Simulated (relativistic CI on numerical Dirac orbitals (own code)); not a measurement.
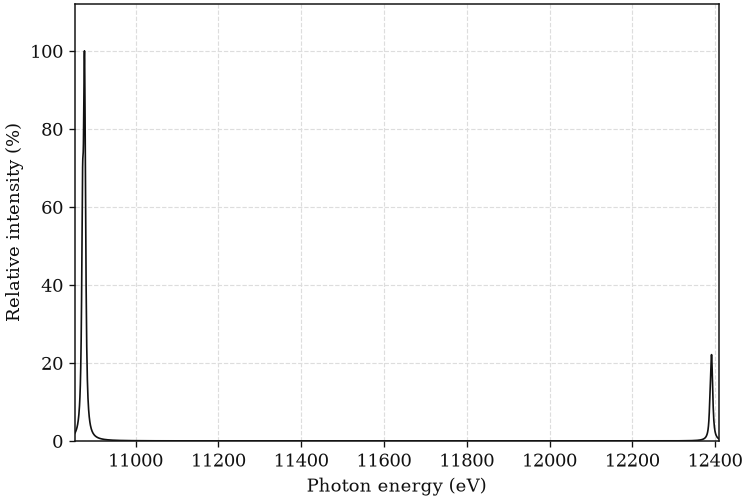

L₂,₃ X-ray absorption of Os⁴⁺, [Xe] 4f¹⁴ 5d⁴, in a field of D3d symmetry with 10Dq = 48,300, Dσ = −860, Dτ = −340 cm⁻¹. Multiplet model: relativistic Dirac–Coulomb–Breit theory, one configuration a step, Slater integrals scaled by 0.9, 10 K, Voigt broadening (Lorentzian 5 eV, Gaussian 1 eV full widths), computed with a radial Dirac CI code.

Question: What does the spectrum show?

Answer: The main maxima lie at 10876.4 eV (100) and 12391.4 eV (22), heights in % of the largest; the centroid is at 11119.7 eV. The lower edge holds 0.84 of the intensity (branching ratio, edges parted at 11638 eV), and the core spin-orbit splitting of the orbitals is 1550 eV. The ground state has S = 0.98.

Limits of the model: free-ion energies, so absolute edge positions are off by a few eV from solids.
